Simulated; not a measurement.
# A low-energy model for TiBr3 (honeycomb trihalide sheet): bands, U and J

Aim: U, U′ and J for the Ti t2g shell of TiBr3 (honeycomb trihalide sheet).

Main program and level: unnamed code; non-magnetic PBE, then constrained RPA, plane waves, PAW.

**1. The starting structure**

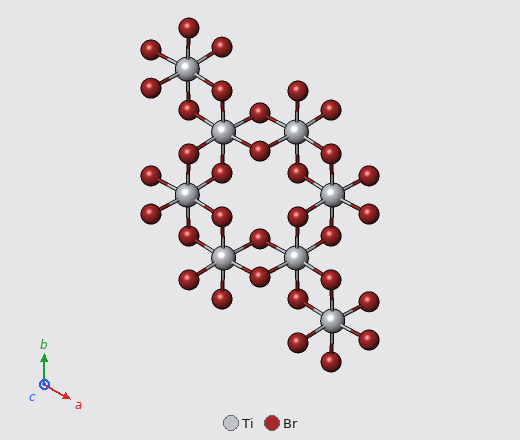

The starting structure, seen from above (titanium light grey, bromine red). 2×2×1 cells are drawn. Some periodic images of atoms are drawn too.

The cell holds 8 atoms: 2 Ti and 6 Br. Its edges and angles: a = 6.409 Å, b = 6.409 Å, c = 29.635 Å, α = 90.0°, β = 90.0°, γ = 120.0°. Vacuum lies along c.

The structure was relaxed with PBE. The structure was generated from a model, not taken from a measurement. The runs that relaxed it are not among those shown. The program's search for lower electronic states was switched off, so nothing shows that the state found is the lowest. The default PAW set here is soft_2. Its files were made with PBE. The Coulomb interaction is cut off across the vacuum.

**2. PBE bands and orbital weights**

This step: DFT, PBE, plane waves, PAW.

File input.yaml:

```yaml
crystal:
  lattice:
    - [-2.61656988, -2.61656988, 5.23313976]
    - [5.23313976, -2.61656988, -2.61656988]
    - [17.1098907, 17.1098907, 17.1098907]
  atoms:
    - { symbol: Ti, position: [0.3333333333, 0.6666666667, 0.3191744952] }
    - { symbol: Ti, position: [0.6666666667, 0.3333333333, 0.3191744952] }
    - { symbol: Br, position: [0.3483015123, 0.0, 0.370324631] }
    - { symbol: Br, position: [0.0, 0.3483015123, 0.370324631] }
    - { symbol: Br, position: [0.6516984877, 0.6516984877, 0.370324631] }
    - { symbol: Br, position: [0.6516984877, 0.0, 0.2680243594] }
    - { symbol: Br, position: [0.0, 0.6516984877, 0.2680243594] }
    - { symbol: Br, position: [0.3483015123, 0.3483015123, 0.2680243594] }
  periodic: [true, true, false]
kpoints:
  mp_grid: { grid: [6, 6, 1] }
  band_path:
    path:
      - [0.0, 0.0, 0.0]
      - [0.5, 0.0, 0.0]
      - [0.33333333, 0.33333333, 0.0]
      - [0.0, 0.0, 0.0]
    npoints: 10
hamiltonian:
  xc: pbe
scf:
  occupations: { method: gaussian, width: 0.08 }
  n_extra_bands: 24
  max_iter: 150
  lower_state_search: "off"
output:
  eigenvalues: true
  forces: true
  stress: true
  fatbands: true
  write_density: true
  write_potential: true
  elf: true
  volumetric_format: npy
```

Started as:

```
$ dft run input.yaml --threads 4 --pin off --max-ram 14745MiB --backend cpu --events-out ev --progress --plain --runs-dir out
```

Numbers of over 12 decimals in the logs are rounded to 6 here.

What it wrote:

```text
scf.n_extra_bands = 24 over 33 filled bands (N_el = 66.0): the run solves 57 bands
Engine: dft, aarch64-unknown-linux-gnu
Pseudopotentials: kind: paw
Pseudopotential: Ti, paw, valence charge 12, recommended cutoff 420 eV (normal), Ti.paw
Pseudopotential: Br, paw, valence charge 7, recommended cutoff 420 eV (normal), Br.paw
Functional definition: PBE
  parameter kappa = 0.804
  parameter beta = 0.066725
  exchange = pbe_x(kappa = kappa, mu = beta*pi^2/3)
  correlation = pbe_c(beta = beta)
Crystal: 8 atoms, lattice volume = 1054.276 Å³
Basis set: ecut = 420 eV, 20667 PW (Γ), exchange–correlation on 90×90×400 points (8 copies of the dense FFT grid, shifted against one another)
Bands: 57, of which v1, the nominal top of the filled ones, is band 33 counted from 1 (32 counted from 0)
Symmetry: 12 space group operations
Space group: P-31m (ITA 162), of the structure as read, at distance tolerance 1.0e-4 Å
k-points: 7 of 36
Non-local potential: Ti, projectors of the file, l = 0: 3, l = 1: 2, l = 2: 3, l = 3: 1
Non-local potential: Br, projectors of the file, l = 0: 2, l = 1: 2, l = 2: 2
PAW form: soft (Blöchl's): semilocal exchange-correlation on the pseudo side does not see the compensation charge
PAW one-centre angular grid: Ti, 590 points (default); XC on 64 Gauss nodes
PAW one-centre angular grid: Br, 110 points (default); XC on 64 Gauss nodes
Initial density: superposition of atomic densities (neutral atoms: chi_scale 0, normalization atom), corrected by the library's trained network
Initial wavefunctions: pseudopotential atomic-orbital guess
Functional: x = pbe(κ = 0.804, μ = 0.219515), c = pbe(β = 0.066725)
SCF iter   1: F=—  HF=-21707.907024 eV  |F-HF|=—  |Δ(HF+E_count)|=         —  Δρ=1.08e-3  dr2=7.16e-3  ethr=1.77e-3  ⟨swp⟩=11.7  Hψ=2842  notcnv=0  defer=44
preconditioner: auto → LDOS  [metal: Δε(μ)=0.041 eV  Ē_g=10.710 eV  σ=0.080 eV  W_gap=0.28  n_scr=94 (ndim 8)  ℏωp=8.1 eV  f_vac=0.763  D(μ)=16.94/eV (n_scr^D=94)  β→1.0]
SCF iter   2: F=—  HF=-21707.909602 eV  |F-HF|=—  |Δ(HF+E_count)|=   2.58e-3  Δρ=6.27e-4  dr2=5.70e-3  ethr=1.08e-5  ⟨swp⟩=3.1  Hψ=831  notcnv=0  defer=99
SCF iter   3: F=—  HF=-21707.908816 eV  |F-HF|=—  |Δ(HF+E_count)|=   7.86e-4  Δρ=3.09e-4  dr2=1.72e-3  ethr=8.64e-6  ⟨swp⟩=1.6  Hψ=404  notcnv=0  defer=99
SCF iter   4: F=—  HF=-21707.908693 eV  |F-HF|=—  |Δ(HF+E_count)|=   1.23e-4  Δρ=1.88e-4  dr2=4.91e-4  ethr=2.61e-6  ⟨swp⟩=1.7  Hψ=304  notcnv=0  defer=99
SCF iter   5: F=—  HF=-21707.908697 eV  |F-HF|=—  |Δ(HF+E_count)|=   3.90e-6  Δρ=6.78e-5  dr2=8.24e-5  ethr=7.44e-7  ⟨swp⟩=2.3  Hψ=455  notcnv=0  defer=99
SCF iter   6: F=—  HF=-21707.908525 eV  |F-HF|=—  |Δ(HF+E_count)|=   1.72e-4  Δρ=1.29e-5  dr2=3.09e-6  ethr=1.25e-7  ⟨swp⟩=2.6  Hψ=500  notcnv=0  defer=99
SCF iter   7: F=—  HF=-21707.908527 eV  |F-HF|=—  |Δ(HF+E_count)|=   1.87e-6  Δρ=5.08e-6  dr2=4.66e-7  ethr=4.69e-9  ⟨swp⟩=2.9  Hψ=572  notcnv=0  defer=99
SCF iter   8: F=-21707.908527 eV  HF=-21707.908527 eV  |F-HF|=4.16e-8  |Δ(HF+E_count)|=   2.40e-7  Δρ=1.18e-6  dr2=1.32e-8  ethr=1.52e-10  ⟨swp⟩=37.9  Hψ=5043  notcnv=0
SCF 1 converged in 8 iterations: F = -21707.908527 eV  dr2 = 1.32e-8
  greatest PAW one-centre occupation: 0.999 electrons in one spin orbital (limit 2), on the Ti atom at site 1 (counted from 0), in its partial waves of l = 0
NSCF: frozen V_eff on 31 k-points
WARN: The input density's exchange-correlation potential varies sharply where the density is thin. Do not read a vacuum level from v_tot or v_xc, or from such a field of the output density. On a cell that repeats whose density bears no net charge and no dipole along the vacuum's axis use v_es (v_loc + v_h of the components); under efield.dipole_correction with no amplitude use v_es + v_field, which holds any external [...]
SCF converged after 8 iterations
Free energy (F): -21707.908527 eV
Harris-Foulkes:  -21707.908527 eV  (|F-HF|=4.16e-8)
Internal energy: -21707.854655 eV  (E = F + TS)
E sigma→0 (E₀):  -21707.881591 eV
Entropy (-TS):   -0.053872 eV (-6.734 meV/atom)
Fermi energy:    -4.720080 eV
--- Per-component energies (eV) ---
  E_band       = -1290.323828
  E_kinetic    = 1338.933762
  E_local      = -69169.930332  (includes V_loc(G=0)·N_el)
  E_nonlocal   = 438.796686
  E_hartree    = 33686.580397
  E_xc         = -1778.960888
  E_vxc        = -861.437293  (∫ρ·V_xc dr)
  E_paw        = -15574.571054  (= ΣΔE_a)
  E_vpaw       = -409.835389  (= ΣTr[D̂ρ^β])
  E_aug_tail   = 0.000211  (compensation charges beyond the density's cutoff)
  E_ewald      = 29351.296563
  E_smearing   = -0.053872  (= −TS)
  E_closure    = 0.000000  (closes the sum)
  Σ components = -21707.908527   (vs F -21707.908527, Δ=0.00e0)
--- Forces (eV/Å), atoms counted from 1 ---
  atom   1  Ti    -0.00000000     0.00000000    -0.00000000
  atom   2  Ti     0.00000000    -0.00000000     0.00000000
  atom   3  Br     0.00160074     0.00160074    -0.00147438
  atom   4  Br    -0.00147438     0.00160074     0.00160074
  atom   5  Br     0.00160074    -0.00147438     0.00160074
  atom   6  Br    -0.00160074    -0.00160074     0.00147438
  atom   7  Br     0.00147438    -0.00160074    -0.00160074
  atom   8  Br    -0.00160074     0.00147438    -0.00160074
  max |Σ_I F_I| component: 5.20e-18 eV/Å
--- 2D stress c σ (N/m, compression-positive) ---
        0.012899      -0.006449      -0.006449
       -0.006449       0.012899      -0.006449
       -0.006449      -0.006449       0.012899
  P = ½ c Tr σ = 0.0193 N/m
--- Band table (eV; the first three rows and the last of 7) ---
  k-point 0: bands = [... 29 lower, -7.3728, -6.9443, -6.9443, -4.5724, -4.5724, -4.4861, -4.4250, -4.2618, ... 20 higher]
  k-point 1: bands = [... 29 lower, -7.3943, -7.3190, -7.0377, -4.6366, -4.5279, -4.5245, -4.3130, -4.2863, ... 20 higher]
  k-point 2: bands = [... 29 lower, -7.4885, -7.4032, -7.1478, -4.7338, -4.6945, -4.4624, -4.3498, -4.2026, ... 20 higher]
  k-point 6: bands = [... 29 lower, -7.6153, -7.3556, -7.3556, -4.7767, -4.7767, -4.6073, -4.3950, -4.1031, ... 20 higher]
  ° read free of the cell's end (the report's vacuum.weakly_bound_levels)
```

Elapsed: 41 s, on 4 threads of Arm Neoverse V2, shared host; peak memory 2 GiB; 2.7 min of CPU time.

Electronic bands along the path, in eV, zero at the Fermi level:

```tsv
point	band 30	band 31	band 32	band 33	band 34	band 35	band 36	band 37
Γ	-2.65	-2.22	-2.22	0.15	0.15	0.23	0.30	0.46
M	-2.81	-2.72	-2.40	-0.09	-0.06	0.30	0.31	0.55
K	-2.90	-2.64	-2.64	-0.06	-0.06	0.11	0.33	0.62
Γ	-2.65	-2.22	-2.22	0.15	0.15	0.23	0.30	0.46
```

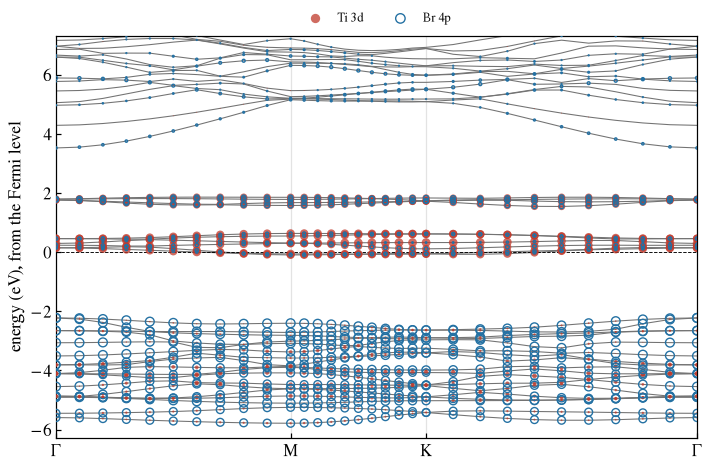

Electronic bands along the path; dots are coloured as in the legend, and their area grows with the weight.

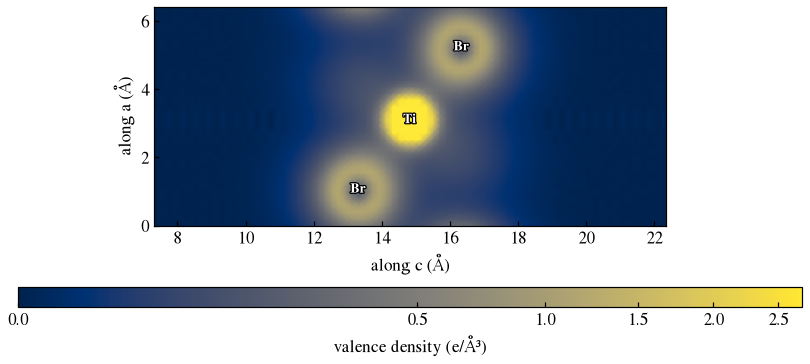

Valence density in the ca plane at fractional y = 0.333, with atoms of Ti and Br within 0.2 Å of it. It is the smooth field of the valence electrons, not physical close to the nuclei. The map starts off the cell's origin, so that atoms lie inside it. The colour scale is stretched toward low values. The far vacuum is left out of the map.

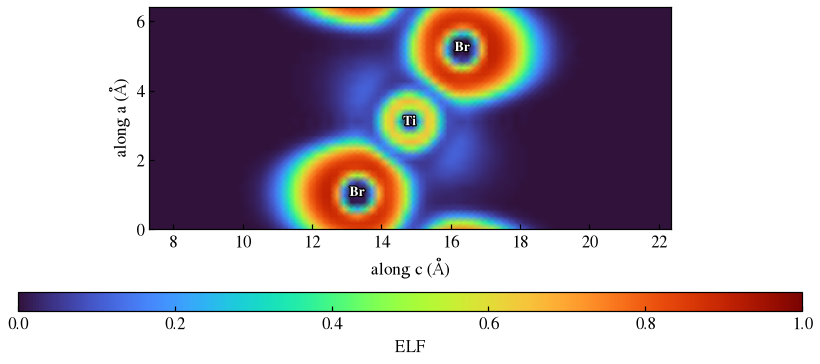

ELF in the ca plane at fractional y = 0.333, with atoms of Ti and Br within 0.2 Å of it. It is the smooth field of the valence electrons, not physical close to the nuclei. The map starts off the cell's origin, so that atoms lie inside it. The far vacuum is left out of the map.

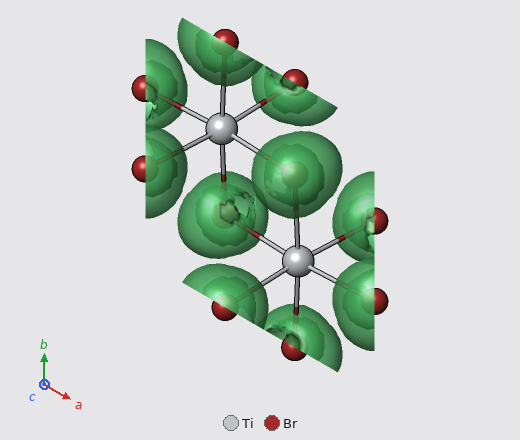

Surface of ELF = 0.83.

**3. Constrained RPA: Ti t2g, bands v1 to c5, 6×6×1 mesh, medium accuracy**

Constrained RPA screens the interaction with every transition except those inside the target bands, which a later many-body model would treat itself.

This step: constrained RPA on PBE, plane waves, PAW.

input.yaml, the sections that differ from step 2:

```yaml
kpoints:
  mp_grid: { grid: [6, 6, 1] }
output:
  crpa:
    kmesh: [6, 6, 1]
    target_bands: [v1, c5]
    projections: [{ species: Ti, l: d, shell: 3, orbitals: [dxz, dyz, dxy] }]
  local_orbitals:
    kmesh: [12, 12, 1]
    orbitals: [{ species: Ti, l: d, shell: 3, orbitals: [dxz, dyz, dxy] }]
    window: { bands: [v1, c5] }
    seedname: lo
# crystal, hamiltonian, scf: as in step 2
```

What it wrote:

```text
[...]
Crystal: 8 atoms, lattice volume = 1054.276 Å³
Basis set: ecut = 420 eV, 20667 PW (Γ)
Bands: 57, of which v1, the nominal top of the filled ones, is band 33 counted from 1 (32 counted from 0)
[... 1 set-up line as in the run before ...]
[...]
k-points: 7 of 36
[...]
SCF iter   1: F=—  HF=-21707.907123 eV  |F-HF|=—  |Δ(HF+E_count)|=         —  Δρ=1.08e-3  dr2=7.16e-3  ethr=1.77e-3  ⟨swp⟩=11.7  Hψ=2842  notcnv=0  defer=44
[...]
SCF iter   8: F=-21707.908906 eV  HF=-21707.908906 eV  |F-HF|=2.22e-8  |Δ(HF+E_count)|=   1.87e-7  Δρ=1.18e-6  dr2=1.33e-8  ethr=1.52e-10  ⟨swp⟩=27.6  Hψ=3002  notcnv=0
SCF 1 converged in 8 iterations: F = -21707.908906 eV  dr2 = 1.33e-8
[...]
NSCF: frozen V_eff on 22 k-points
[...]
cRPA screening: q 1/36
cRPA screening: q 2/36
cRPA screening: q 6/36 (q-point 3)
cRPA screening: q 10/36 (q-point 4)
cRPA screening: q 12/36 (q-point 8)
cRPA screening: q 14/36 (q-point 9)
cRPA screening: q 18/36 (q-point 10)
cRPA screening: q 22/36 (q-point 11)
cRPA screening: q 26/36 (q-point 12)
cRPA screening: q 28/36 (q-point 15)
cRPA screening: q 30/36 (q-point 16)
cRPA screening: q 34/36 (q-point 17)
cRPA screening: q 36/36 (q-point 22)
SCF converged after 8 iterations
Free energy (F): -21707.908906 eV
[...]
Internal energy: -21707.855034 eV  (E = F + TS)
E sigma→0 (E₀):  -21707.881970 eV
Entropy (-TS):   -0.053872 eV (-6.734 meV/atom)
Fermi energy:    -4.719997 eV
[...]
--- Band table (eV; the first three rows and the last of 7) ---
  k-point 0: bands = [... 29 lower, -7.3728, -6.9442, -6.9442, -4.5723, -4.5723, -4.4860, -4.4249, -4.2618, ... 20 higher]
  k-point 1: bands = [... 29 lower, -7.3942, -7.3189, -7.0377, -4.6365, -4.5278, -4.5244, -4.3129, -4.2862, ... 20 higher]
  k-point 2: bands = [... 29 lower, -7.4884, -7.4032, -7.1477, -4.7338, -4.6944, -4.4623, -4.3497, -4.2025, ... 20 higher]
  k-point 6: bands = [... 29 lower, -7.6153, -7.3556, -7.3556, -4.7766, -4.7766, -4.6073, -4.3949, -4.1030, ... 20 higher]
  the weakly bound empty levels are not read free of the cell's end (no_gap_told)
--- cRPA (band scheme, projected local orbitals): target bands 33..38 (1-based), 6 Wannier function(s), 6×6×1 mesh, 76 bands' worth read of 81 solved, ecut_chi 136.0 eV, v(q+G=0) probe_charge, pair densities all_electron ---
  bands read: the sum over 76 bands ends inside a degenerate multiplet in 1 slot, whose members it reads at an even weight; the widest, k=0: bands 76 to 77 (counted from 1) at 1/2 each
  χ-basis size per q: N_G = 3729..3834
  window electrons = 2.0000, filled by tetrahedron_uncorrected; constrained ε̄⁻¹(q = 0, 0) head = 0.729342; min gauge Gram eig = 0.7799
  Kanamori averages over each shell's own Wannier functions (sites counted from 0, functions from 1):
  Each shell's averages of U are screened by what lies outside the whole window alone: parameters of one model of all the shells.
    Site 0, 3D, 3 of 5 d orbitals (Wannier functions 1, 2, 3; wannier90's mr 2, 3, 5):
      screened: U = 4.1348 eV, U' = 3.3406 eV, J = 0.3781 eV
      screened, to within: U = 1.5e-2 eV, U' = 1.5e-2 eV, J = 5.9e-4 eV
      bare: V = 14.5122 eV, V' = 13.4562 eV, J = 0.5110 eV
    Site 1, 3D, 3 of 5 d orbitals (Wannier functions 4, 5, 6; wannier90's mr 2, 3, 5):
      screened: U = 4.1348 eV, U' = 3.3406 eV, J = 0.3781 eV
      screened, to within: U = 1.5e-2 eV, U' = 1.5e-2 eV, J = 5.9e-4 eV
      bare: V = 14.5122 eV, V' = 13.4562 eV, J = 0.5110 eV
  Hermiticity witness max|P − P†| over intra, direct and exchange elements: 8.88e-15 eV (screened), 5.71e-17 eV (bare)
  Reality witness max|Im| over intra, direct and exchange elements: 1.37e-16 eV (screened), 3.68e-16 eV (bare)
```

Elapsed: 25 min, on 4 threads; peak memory 6 GiB; 1.6 h of CPU time.

Numbers from this step:

- U: 4.135 eV
- U prime (inter-orbital): 3.341 eV
- J: 0.3781 eV
- bare V: 14.51 eV
- bare J: 0.5110 eV
- stated bound on U: 0.01404 eV
- U over bare V: 0.2849
- electrons in the window: 2.000
- head of the constrained inverse dielectric matrix: 0.7293
- least eigenvalue of the projection's overlap: 0.7799
- target functions: 6
- bands in the sums: 76
- r.m.s. miss of the model bands: 2.66e-6 eV
- width of the target bands: 0.7273 eV
- weight of the projected orbitals in the window: 0.8740

On the Ti t2g shell, screening brings the on-site interaction from 14.5 eV down to U = 4.13 eV.

Kanamori averages over each shell's functions. Crpa shells, by row:

```tsv
site	element	shell	orbitals	U (eV)	U' (eV)	J (eV)	bare V (eV)	bare V' (eV)	bare J (eV)	bound on U (eV)
1	Ti	3D	3	4.135	3.341	0.3781	14.51	13.46	0.511	0.01404
2	Ti	3D	3	4.135	3.341	0.3781	14.51	13.46	0.511	0.01404
```

Density-density elements U_iijj, eV. U matrix, by row:

```tsv
orbital	Ti1 dxz	Ti1 dyz	Ti1 dxy	Ti2 dxz	Ti2 dyz	Ti2 dxy
Ti1 dxz	4.135	3.341	3.341	1.825	1.75	1.75
Ti1 dyz	3.341	4.135	3.341	1.75	1.674	1.696
Ti1 dxy	3.341	3.341	4.135	1.75	1.696	1.674
Ti2 dxz	1.825	1.75	1.75	4.135	3.341	3.341
Ti2 dyz	1.75	1.674	1.696	3.341	4.135	3.341
Ti2 dxy	1.75	1.696	1.674	3.341	3.341	4.135
```

Exchange elements U_ijji, eV. J matrix, by row:

```tsv
orbital	Ti1 dxz	Ti1 dyz	Ti1 dxy	Ti2 dxz	Ti2 dyz	Ti2 dxy
Ti1 dxz	-	0.378	0.378	0.025	0.007	0.007
Ti1 dyz	0.378	-	0.378	0.007	0.001	0.005
Ti1 dxy	0.378	0.378	-	0.007	0.005	0.001
Ti2 dxz	0.025	0.007	0.007	-	0.378	0.378
Ti2 dyz	0.007	0.001	0.005	0.378	-	0.378
Ti2 dxy	0.007	0.005	0.001	0.378	0.378	-
```

Projected local orbitals of the target window. The electronic bands at the labelled points (eV, zero at the Fermi level; # counts the bands kept):

```tsv
point	#1	#2	#3	#4	#5
Γ	0.15	0.15	0.23	0.30	0.46
M	-0.09	-0.06	0.30	0.31	0.55
K	-0.06	-0.06	0.11	0.33	0.62
Γ	0.15	0.15	0.23	0.30	0.46
```

The same for Kohn-Sham, solved directly:

```tsv
point	#1	#2	#3	#4	#5
Γ	0.15	0.15	0.23	0.30	0.46
M	-0.09	-0.06	0.30	0.31	0.55
K	-0.06	-0.06	0.11	0.33	0.62
Γ	0.15	0.15	0.23	0.30	0.46
```

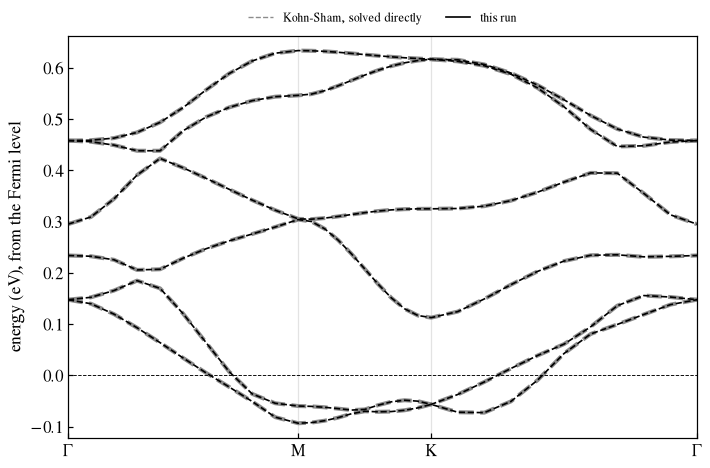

Electronic bands along the path; dashed: Kohn-Sham, solved directly.

Onsite levels, by row:

```tsv
orbital	level less Fermi level (eV)
Ti1 dxz	0.2829
Ti1 dyz	0.2829
Ti1 dxy	0.2829
Ti2 dxz	0.2829
Ti2 dyz	0.2829
Ti2 dxy	0.2829
```

Largest distinct elements between sites. Hoppings, by row:

```tsv
from	to	cell	distance (Å)	t (eV)
Ti2 dxy	Ti1 dxy	0 -1 0	3.7	-0.1766
Ti1 dxy	Ti2 dyz	0 0 0	3.7	0.0738
Ti1 dxy	Ti2 dxy	-1 0 0	3.7	0.0559
Ti2 dxz	Ti1 dxz	1 -1 0	7.401	-0.0339
Ti2 dyz	Ti1 dxy	0 -1 0	3.7	-0.0218
Ti1 dxz	Ti1 dxy	0 1 0	6.409	-0.018
Ti2 dxz	Ti2 dxy	0 1 0	6.409	-0.0157
Ti2 dyz	Ti2 dyz	2 1 0	11.1	-0.007
Ti1 dxz	Ti2 dxy	1 2 0	9.79	0.0066
Ti2 dyz	Ti2 dyz	-1 0 0	6.409	0.0057
Ti2 dxz	Ti1 dxy	-1 -1 0	7.401	-0.0055
Ti1 dxz	Ti2 dxz	-1 -1 0	7.401	-0.0044
```

**4. Results**

- Ti t2g: U 4.13 eV, U′ 3.34 eV, J 0.38 eV, bare V 14.5 eV
- method: constrained RPA on non-magnetic PBE, 6×6×1 mesh, static; search for lower states off

What this shows: For Ti t2g, screening cuts the on-site interaction from 14.51 eV to 4.13 eV (28 %), while J goes only from 0.51 eV to 0.38 eV: the monopole is screened far more than the multipoles. U − 2J differs from U′ by +0.04 eV, so the Kanamori relation holds well. U is 5.7 times the width of the target bands. The parent state is non-magnetic and the interaction static (zero frequency); U depends on the window and the orbitals, so it belongs to this model alone. The bands cross the Fermi level under this constraint, which need not be the crystal's state: magnetic order, correlation or a lattice distortion may open a gap.

[Paths, hosts, dates, memory and timing lines, banners, echoed tables and standing remarks are left out of the program output.]

[Logs are printed without paths, hosts, clocks, repeated set-up lines and the standing remarks that a program may print on its own settings, such as how far it seeks lower states.]

[Runs of the session that timed out or met a known fault of the program may be left out.]

[Hosts, paths, dates, database ids (printed as entryN), source tags and the programs' standing remarks are cut or masked in the printed files.]
